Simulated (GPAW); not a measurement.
# Eigenchannels: Na chain with one C atom in line

The transmission of a Na chain with one C atom in line is taken apart here into eigenchannels, independent ways through the junction (PBE in GPAW, DZP basis). They are numbered by size at each energy, so that one number can stand for different waves at different energies. The atoms stand where they were built, without relaxation. Both spins are treated alike.

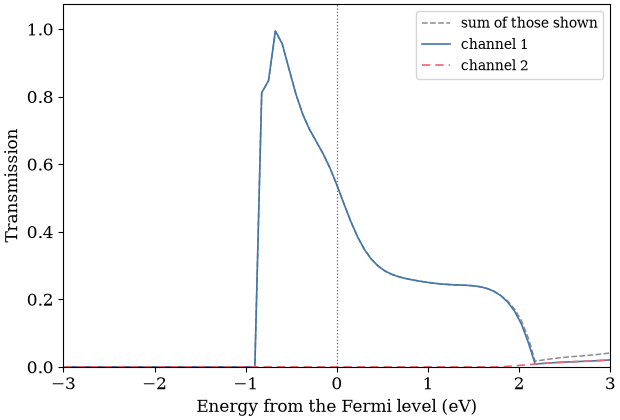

At the Fermi level channel 1, channel 2 and channel 3 pass 0.54, 0.00 and 0.00 of an electron wave for each spin; at low temperature practically all the current takes one of them. The leads are straight, evenly spaced chains, which a free chain of such atoms needn't be.

Unless a measurement is named, the values are calculated.

Run time: 64 s on 1 thread of AMD EPYC 9R45 (Zen 5), shared host (GPAW, transmission, PBE, LCAO, Na12C, 13 atoms, k-mesh 1×1×2, basis dzp, transverse mesh 1×1).
